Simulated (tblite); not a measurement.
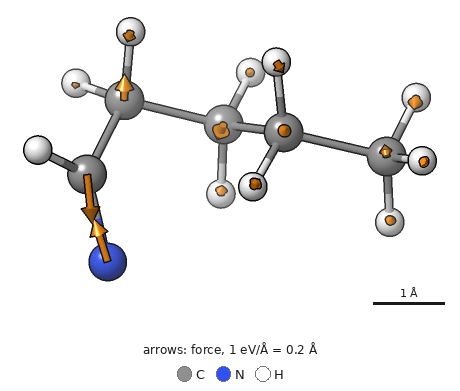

Starting geometry of C₅H₁₀N (multiplicity 2) with the computed forces as orange arrows. The picture is a ball-and-stick view, seen from a free direction.

These are results of GFN2-xTB geometry optimisation, gas phase in tblite 0.8.0, not measurements. 

Is this structure relaxed? If not, where do the atoms go?

Answer. It isn't relaxed: the largest force vector, on a C atom, is 3.61 eV/Å. The final displacements have little in common with the starting forces (cosine between the two patterns 0.23). The energy falls by 0.545 eV in 112 geometry steps. The N atom moves most after the best rigid fit: 1.02 Å. Largest moves by element: N 1.02 Å, H 0.99 Å, C 0.13 Å. Near-neighbour distances that change, for instance: C–N 1.270 → 1.223 Å, C–H 1.136 → 1.094 Å, C–C 1.499 → 1.522 Å, C–H 1.125 → 1.109 Å. Among the angles between lasting bonds that change: H–C–H 114.6° → 108.4°, C–C–H 105.1° → 110.5°, C–C–C 106.5° → 111.7°. Among other motions, groups turn about C–C by about 55°. The run took 0.54 s on 1 thread of Arm Neoverse V1 (shared host).
